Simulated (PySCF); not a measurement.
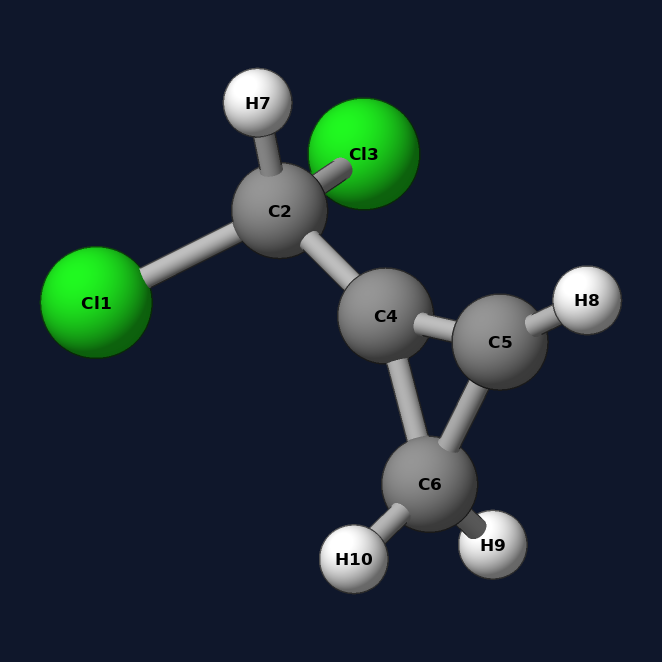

The questions are on isotropic NMR shieldings of the Cl atoms. Geometry: a distorted geometry made from a computed GFN2-xTB structure, not a minimum. Level of theory: GIAO PBE0/pcSseg-1 NMR shielding, non-relativistic, gas phase (PySCF 2.14.0).

List the isotropic NMR shieldings of the Cl atoms.

```json
{"atom": "Cl1", "σ (ppm)": "662.0"}
{"atom": "Cl3", "σ (ppm)": "617.5"}
```

Timing: the PBE0/pcSseg-1 NMR shielding run behind this (10 atoms in its input) took 11 s on one thread (processor not recorded).
